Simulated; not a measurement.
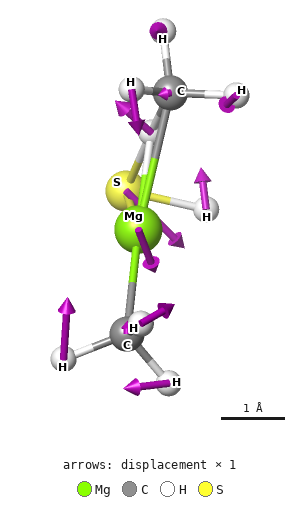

A relaxation of C2H8MgS (started from a transition state, displaced along its imaginary mode). The starting structure is drawn; purple arrows show the displacements, at their true length. The two geometries are superimposed by the best rigid fit.

A ball-and-stick model, seen from a free direction.

Computed with RKS PBE0-D4/def2-TZVP.

Input
```yaml
crystal:
  periodic: [false, false, false]
  atoms:
    - {symbol: Mg, position_ang: [-0.227253, -0.155190, -0.352579]}
    - {symbol: C, position_ang: [0.705664, 1.254261, 1.145208]}
    - {symbol: C, position_ang: [-1.521239, -1.791088, -0.368060]}
    - {symbol: H, position_ang: [0.907443, 1.285532, -0.190699]}
    - {symbol: S, position_ang: [1.069034, 1.205386, -1.894419]}
    - {symbol: H, position_ang: [-0.276668, 1.312211, 1.687025]}
    - {symbol: H, position_ang: [1.170210, 2.259554, 1.251487]}
    - {symbol: H, position_ang: [1.334008, 0.560643, 1.753063]}
    - {symbol: H, position_ang: [-1.874409, -2.120362, 0.609935]}
    - {symbol: H, position_ang: [-2.400855, -1.561980, -0.977348]}
    - {symbol: H, position_ang: [-1.026333, -2.643231, -0.842578]}
    - {symbol: H, position_ang: [2.140497, 0.394265, -1.820733]}
basis:
  gaussian: {orbitals: def2-TZVP}
hamiltonian: {xc: pbe0, dispersion: d4}
relax: {f_tol: 0.005, max_steps: 200}
```

Launched with:
```bash
dft run in.yaml --threads 4 --pin off --events-out ev --progress --plain --max-ram 9574MiB
```

Describe the change and its energy.

The energy falls by 134.7 kJ/mol in 47 accepted moves (48 points after the start). Largest force component: 2 eV/Å at the start, 0.0043 eV/Å at the end. The line search rejected the trial step at point 39 of the run, counted from 0. The forces were under the threshold at step 43 (counted from 0), but the run went on from there. S5 moves most after the best rigid fit: 1.42 Å. By element the largest moves are S 1.42 Å, H 1.09 Å, Mg 1.00 Å, C 0.23 Å. Some distances before and after: H4–S5 1.713 → 3.501 Å, Mg1–H4 1.841 → 2.846 Å, Mg1–C2 2.258 → 3.004 Å, Mg1–H6 2.513 → 2.826 Å. Bonds break, among them: H4–S5 (1.71 → 3.50 Å), Mg1–C2 (2.26 → 3.00 Å), Mg1–H4 (1.84 → 2.85 Å). Bond angles that change, for instance: C3–Mg1–S5 139.9° → 168.4°, H4–C2–H7 90.6° → 108.3°, H4–C2–H6 127.3° → 110.8°. Among other motions, groups turn about Mg1–C3 by about 55°.

Run time: the PBE0-D4/def2-TZVP run behind this (12 atoms in its input) took 1.7 min of wall time on 4 threads of virtual AMD Turin. The host was shared, and the program was a development build.
